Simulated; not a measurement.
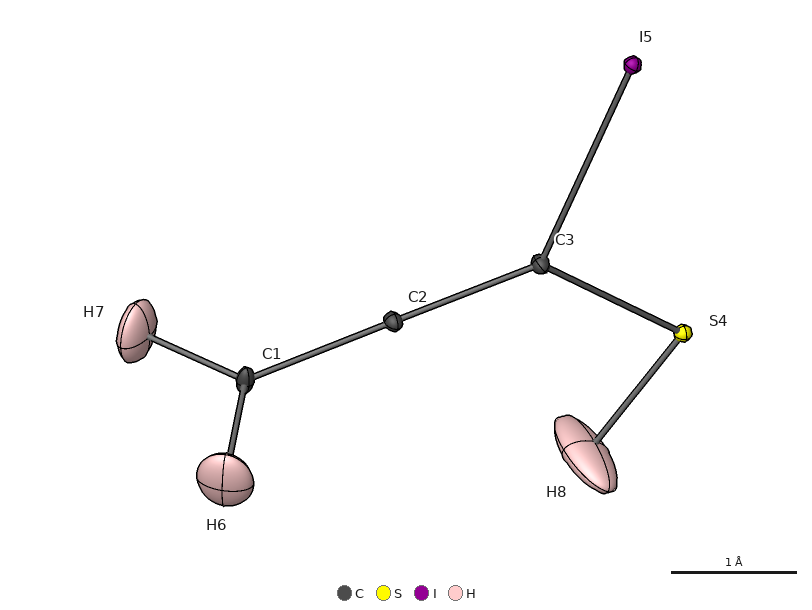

Displacement ellipsoids at the 50 % level, from the internal vibrations of the free molecule (harmonic, no overall translation or rotation; no half-axis is drawn under 0.075 Å). Vibrations computed with RKS PBE0-D4/def2-TZVP, core potentials on I. Temperature: 100 K.

> Which atom has the largest mean-square displacement?

H8, with U_eq = 0.0396 Å².

> Does H8 move more along its bond or across it?

Across it: the root-mean-square amplitude is 0.089 Å along the bond and up to 0.299 Å across, since bending and torsion are softer than stretching.

List U_eq and the three principal root-mean-square amplitudes for each kind of atom.

```json
{"atom": "C1", "U_eq (Å²)": "0.0035", "rms amplitudes (Å)": "0.034, 0.043, 0.086"}
{"atom": "C2", "U_eq (Å²)": "0.0027", "rms amplitudes (Å)": "0.041, 0.050, 0.061"}
{"atom": "C3", "U_eq (Å²)": "0.0027", "rms amplitudes (Å)": "0.042, 0.048, 0.063"}
{"atom": "S4", "U_eq (Å²)": "0.0013", "rms amplitudes (Å)": "0.015, 0.037, 0.047"}
{"atom": "I5", "U_eq (Å²)": "0.00014", "rms amplitudes (Å)": "0.003, 0.011, 0.016"}
{"atom": "H6, H7", "U_eq (Å²)": "0.0216", "rms amplitudes (Å)": "0.079, 0.151, 0.189"}
{"atom": "H8", "U_eq (Å²)": "0.0396", "rms amplitudes (Å)": "0.088, 0.147, 0.299"}
```

Cost: the PBE0-D4/def2-TZVP vibrational analysis behind this (8 atoms in its input) took 2.5 min of wall time on 4 threads of Arm Neoverse V1. The command was `dft run in.yaml --threads 4 --pin off --events-out ev --progress --plain --max-ram 10444MiB`. The host was shared with other jobs. The program was a development build.
